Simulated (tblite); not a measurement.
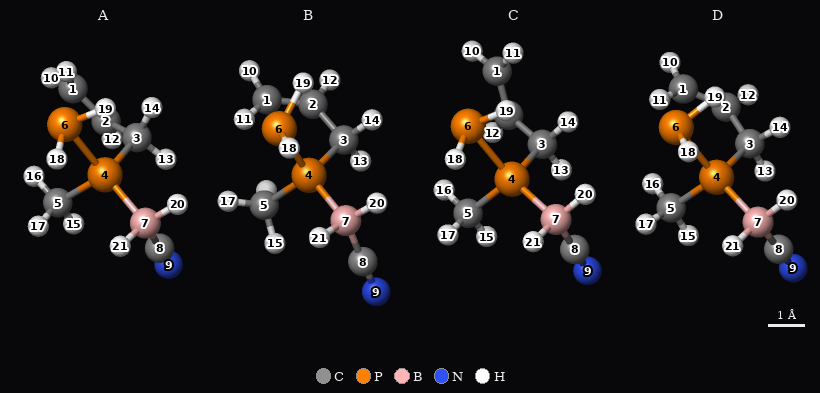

4 geometries from one relaxation of C5H12BNP2, in shuffled order. A ball-and-stick model, seen from a free direction.

Level of theory: GFN2-xTB geometry optimisation, gas phase in tblite 0.8.0. 

### Order the frames from highest to lowest energy.

B, D, A, C. They are steps 0, 123, 196, 258, at +1.293 eV, +0.116 eV, +0.074 eV relative to the last. H11 moves most after the best rigid fit: 2.60 Å. By element the largest moves are H 2.60 Å, C 1.08 Å, N 0.70 Å, P 0.57 Å, B 0.25 Å. Near-neighbour distances that change, for instance: C3–P4 1.784 → 1.855 Å, P6–H19 1.460 → 1.396 Å, P6–H18 1.456 → 1.395 Å, P4–B7 1.900 → 1.955 Å. Among the angles between lasting bonds that change: P4–P6–H18 108.6° → 90.5°, P4–P6–H19 108.6° → 91.5°, H18–P6–H19 107.4° → 91.8°. Among other motions, groups turn about C2–C3 by about 90°, P4–C5 by about 55°. The energy falls by 1.293 eV in 258 geometry steps. The run took 2.6 s on 1 thread of Arm Neoverse V1, with other jobs on the host.
